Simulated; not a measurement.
C₃H₂Zn (triplet)

The calculation's input:

```
crystal:
  periodic: [false, false, false]
  atoms:
    - {symbol: C, position_ang: [-1.288504, 1.370916, 0.179426]}
    - {symbol: C, position_ang: [-1.267426, 0.045007, -0.138438]}
    - {symbol: C, position_ang: [-1.247926, -1.170731, -0.430074]}
    - {symbol: Zn, position_ang: [-1.216673, -3.058102, -0.884145]}
    - {symbol: H, position_ang: [-0.680806, 2.094465, -0.372887]}
    - {symbol: H, position_ang: [-1.913614, 1.747044, 0.995282]}
basis:
  gaussian:
    orbitals: def2-TZVPD
total_charge: 0
magnetization:
  spin_polarized: true
  initial_magnetization: 2
hamiltonian:
  xc: {name: PBE0}
output: {forces: true, orbitals: {seedname: orbitals}}
```

Command:

```sh
dft run input.yaml --threads 2 --pin off --max-ram 4350MiB --events-out events.jsonl --progress --plain --runs-dir runs
```

Geometry: B3LYP-D3(BJ)/def2-SVP.

The calculation used isolated molecule in a Gaussian basis; Kohn-Sham density functional theory, functional PBE0.

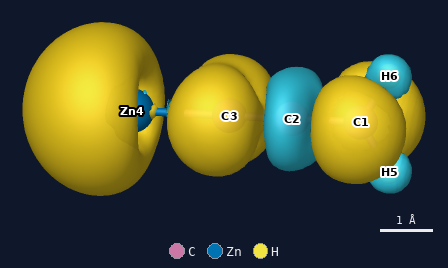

Figure 1. Isosurfaces of the spin density (α minus β) at +0.015 (yellow) and −0.015 e/Å³ (cyan), seen at a tilt.

Which atoms carry the spin?

Answer. The unpaired spin (2 electrons) lies mostly on Zn4 (about 0.9), C3 (about 0.6) and C1 (about 0.5), in electrons by Hirshfeld's partition.

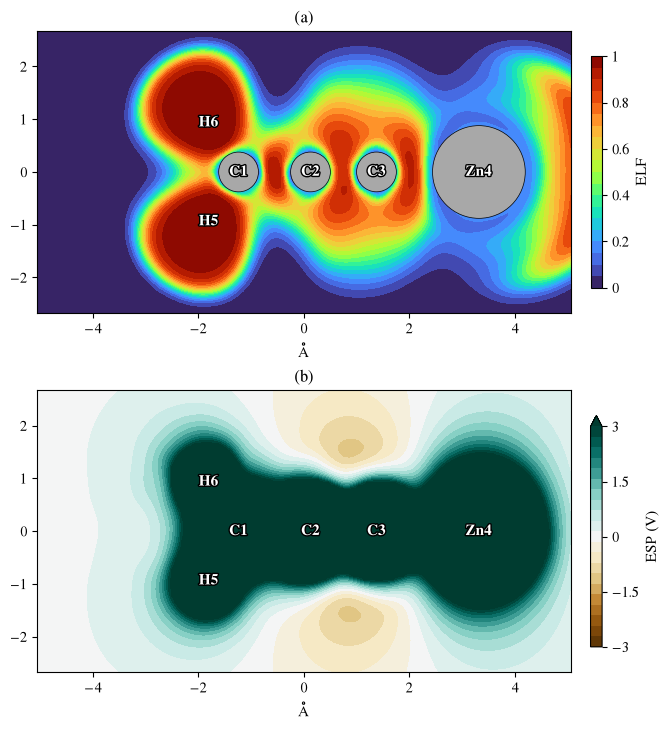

Figure 2. (a) electron localisation function; (b) molecular electrostatic potential on the molecular plane. Grey discs cover the atomic cores in the ELF map.

Interpret the plot.

Answer.
- The plane passes through C, Zn and H nuclei.
- C–C (1.25 Å): the ELF peaks at about 0.90 between the atoms (a short, multiple covalent bond).
- C–Zn (1.94 Å): the ELF peaks at about 0.90 in the valence shell of C, 0.6 Å from its nucleus, and is about 0.30 at the midpoint.
- C–H (1.09 Å): the ELF climbs to about 1 towards the hydrogen, as it does in any bond to H (an ordinary covalent bond to hydrogen).
- C–C (1.36 Å): the ELF peaks at about 0.90 between the atoms (localised, covalent bonding).
- In this plane, outside the dense part of the molecule, the potential is most negative (−1.1 V) near C3.

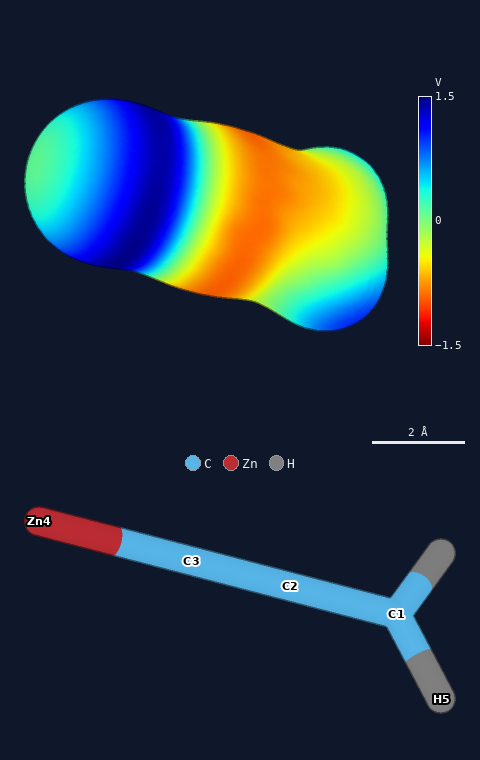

Figure 3. The molecular electrostatic potential painted on the density surface at 0.002 e/bohr³, seen at a tilt; the colour scale runs from red (negative) to blue (positive). The bare structure is drawn below in the same view.

Which sites attract a positive test charge, and which a negative one?

Answer. A positive charge is drawn to the negative regions and a negative charge to the positive ones. The most negative region (about −0.9 V) lies over C2 and C3, the most positive (about +1.5 V) over Zn4.

Run time: the run behind this (6 atoms in its input) took 9 s on 2 threads of Arm Neoverse V2. The host was shared, so the time is rough. The program was a development build.
